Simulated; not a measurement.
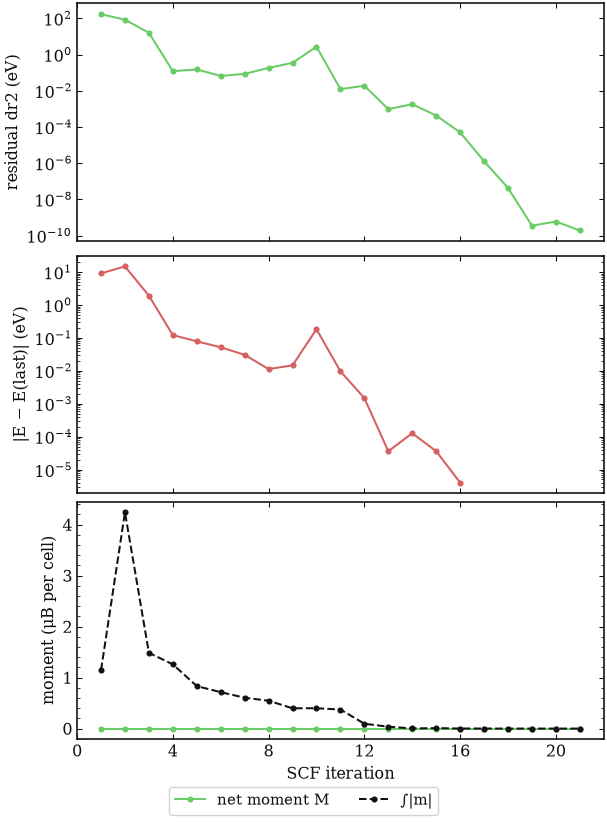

The plot shows the SCF iterations of a calculation: density residual dr2, distance of the Harris–Foulkes energy from its last value, magnetic moments. Energy differences below 3 × 10⁻⁶ eV aren't drawn. dr2 is the charge part; the magnetisation has a residual of its own.

FeCl3 (8 atoms in the cell), run with an electronic-structure code.

```
crystal:
  lattice:
    - [4.7915452321, 0.0, 4.7915452321]
    - [0.0, 4.7915452321, 4.7915452321]
    - [0.0, 0.0, 9.5830904642]
  atoms:
    - { symbol: Fe, position: [0.0, 0.0, 0.0], spin: 5.0 }
    - { symbol: Cl, position: [0.5, 0.0, 0.75] }
    - { symbol: Cl, position: [0.0, 0.0, 0.25] }
    - { symbol: Cl, position: [0.0, 0.5, 0.75] }
    - { symbol: Fe, position: [0.0, 0.0, 0.5], spin: -5.0 }
    - { symbol: Cl, position: [0.5, 0.0, 0.25] }
    - { symbol: Cl, position: [0.0, 0.0, 0.75] }
    - { symbol: Cl, position: [0.0, 0.5, 0.25] }
basis:
  ecutwfc: 420
  ecutrho_ratio: 4
kpoints:
  mp_grid: { grid: [6, 6, 3] }
hamiltonian:
  xc: pbe
  hubbard: { sites: [{ species: Fe, l: d, u_eff: -5.0 }] }
scf:
  occupations: { method: gaussian, width: 0.05 }
  max_iter: 75
output:
  forces: true
  stress: true
magnetization:
  spin_polarized: true
```

Launched with:
```bash
dft run input.yaml --threads 2 --pin off --max-ram 2662MiB --backend cpu --events-out ev --progress --plain --runs-dir out
```

Question: How did this run end?

Answer: It converged, after 21 iterations. The residual falls unevenly and jumps up by a factor of two or more twice on the way down. The program keeps the magnetisation out of the quasi-Newton mixer until iteration 8 and then restarts the mixer with it. The program put off closing at iteration 19, as the moment had not settled.

Question: Read the residual at the first and at the last step drawn.

Answer: It starts near 200 and ends near 2 × 10⁻¹⁰ eV.

Question: What happens to the magnetisation?

Answer: The net moment stays at 0.00 μB per cell. ∫|m| ends at 0.0 μB, so the magnetism dies out.

Question: Is anything amiss with this input?

Answer: The input holds a fault (an enormous or negative U). The SCF closed all the same, which doesn't make the results meaningful for the real system.

The run behind this (8 atoms in its input) took 24 s on 2 threads of Arm Neoverse V1, with a peak memory of 0.74 GiB. The host was shared, and the program was a development build.
